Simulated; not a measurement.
# Se2O: one candidate structure

Aim: relax Se2O from this start, anti-beta-cristobalite type (Fd-3m, No. 227), and see where it ends.

Method: DFT PBE, scalar-relativistic, plane waves, PAW.

5 further runs of the same task are left out: 5 set aside as unsound or not needed.

## (1) The starting structure

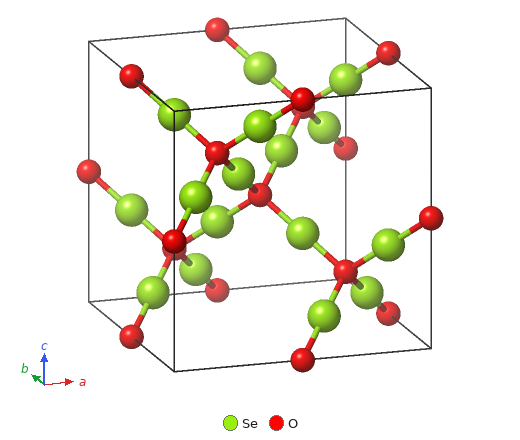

Start, viewed slightly off an axis; selenium green, oxygen red. The cell drawn here is the conventional one.

Coordinates:

```cif
data_structure
_symmetry_space_group_name_H-M 'Fd-3m:1'
_symmetry_Int_Tables_number 227
_cell_length_a 8.6379
_cell_length_b 8.6379
_cell_length_c 8.6379
_cell_angle_alpha 90.000
_cell_angle_beta 90.000
_cell_angle_gamma 90.000
_cell_volume 644.50
loop_
_atom_site_label
_atom_site_type_symbol
_atom_site_symmetry_multiplicity
_atom_site_Wyckoff_symbol
_atom_site_fract_x
_atom_site_fract_y
_atom_site_fract_z
_atom_site_occupancy
Se1 Se 16 c 0.12500 0.12500 0.12500 1
O1 O 8 a 0.50000 0.00000 0.50000 1
```

## (2) Quick check of gap, pressure and forces

File input.yaml:

```yaml
crystal:
  lattice:
    - [0.0, 4.3189506226, 4.3189506226]
    - [4.3189506226, 0.0, 4.3189506226]
    - [4.3189506226, 4.3189506226, 0.0]
  atoms:
    - { symbol: Se, position: [0.625, 0.625, 0.625] }
    - { symbol: Se, position: [0.125, 0.625, 0.625] }
    - { symbol: Se, position: [0.625, 0.625, 0.125] }
    - { symbol: Se, position: [0.625, 0.125, 0.625] }
    - { symbol: O, position: [0.5, 0.5, 0.5] }
    - { symbol: O, position: [0.75, 0.75, 0.75] }
basis:
  ecutwfc: 420
kpoints:
  mp_grid: { grid: [4, 4, 4] }
hamiltonian:
  xc: pbe
scf:
  occupations: { method: gaussian, width: 0.1 }
  lower_state_search: "off"
output:
  forces: true
  stress: true
  eigenvalues: true
```

The run is started by

```bash
$ dft run input.yaml --threads 1 --pin off --max-ram 2560MiB --backend cpu --events-out ev --progress --plain --runs-dir out
```

The log of the run, shortened:

```text
[...]
SCF converged after 6 iterations
Free energy (F): -23001.340160 eV
[...]
E sigma→0 (E₀):  -23001.326466 eV
Entropy (-TS):   -0.027390 eV (-4.565 meV/atom)
Fermi energy:    3.809195 eV
[...]
--- Forces (eV/Å), atoms counted from 1 ---
  atom   1  Se     0.00000000    -0.00000000     0.00000000
  atom   2  Se     0.00000000    -0.00000000    -0.00000000
  atom   3  Se     0.00000000    -0.00000000    -0.00000000
  atom   4  Se     0.00000000     0.00000000    -0.00000000
  atom   5  O      0.00000000     0.00000000    -0.00000000
  atom   6  O      0.00000000     0.00000000    -0.00000000
[...]
--- Stress (GPa, compression-positive) ---
       16.617093      -0.000000      -0.000000
       -0.000000      16.617093       0.000000
       -0.000000       0.000000      16.617093
  P = ⅓ Tr σ = 16.6171 GPa (166.171 kbar)
--- Band table (eV; the first three rows and the last of 8) ---
[...]
```

Wall time 1.9 s (1 thread of Intel Xeon 6975P-C (Granite Rapids), shared host); peak memory 0.46 GiB.

The probe gives pressure 16.6 GPa, largest force 0.00 eV/Å, gap on this mesh none (metal). Stress or forces are large, so a loose relaxation on a coarse mesh comes first.

[end of part 1 of 3]
